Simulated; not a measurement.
System: TiO₂, space group I4_1/amd (No. 141) (cell built by us, not taken from a database).

The given structure:
```yaml
crystal:
  lattice:
    - [-1.88890, 1.88890, 4.74380]
    - [1.88890, -1.88890, 4.74380]
    - [1.88890, 1.88890, -4.74380]
  atoms:
    - { symbol: Ti, position: [0.75000, 0.25000, 0.50000] }
    - { symbol: Ti, position: [0.00000, 0.00000, 0.00000] }
    - { symbol: O, position: [0.54151, 0.04151, 0.50000] }
    - { symbol: O, position: [0.79151, 0.79151, 0.00000] }
    - { symbol: O, position: [0.20849, 0.20849, 0.00000] }
    - { symbol: O, position: [0.95849, 0.45849, 0.50000] }
```

Method: Born effective charges by linear response at the zone centre, in units of the proton charge, Cartesian axes of the given cell; DFT, r2SCAN, plane waves, PAW. Level: r2SCAN, no spin polarisation.

periodic directions 3; potentials PAW; wave cutoff 500 eV; k mesh 8×8×8.

Describe the result: the mean Born effective charge of each atom. The cases: Ti 1; Ti 2; O 1; O 2; O 3; O 4.

Ti 1 and Ti 2 share the largest size, 6.18 e, and the charges add up to 0.00 e. O 1, O 2, O 3 and O 4 are equally anisotropic; for O 1: its diagonal components run from −5.30 to −1.13 e. The Born charge xx, in e, is 6.436 for Ti 1, 6.436 for Ti 2, −1.134 for O 1, −5.302 for O 2, −1.134 for O 3 and −5.302 for O 4. The Born charge zz, in e, is 5.661 for Ti 1, 5.661 for Ti 2, −2.830 for O 1, −2.830 for O 2, −2.830 for O 3 and −2.830 for O 4.

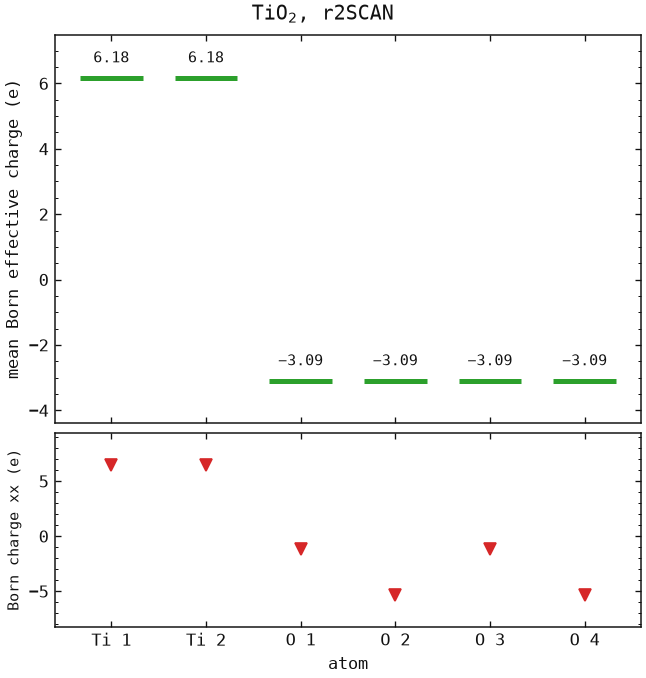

Limits of the calculation: empty bands loosely converged; reference bands not vouched for.

The run behind this (6 atoms in its input) took 1.8 min of wall time on one NVIDIA H100 GPU, with 2 threads of AMD EPYC 7R13 (Zen 3). The host was shared with other jobs. The program was a development build.
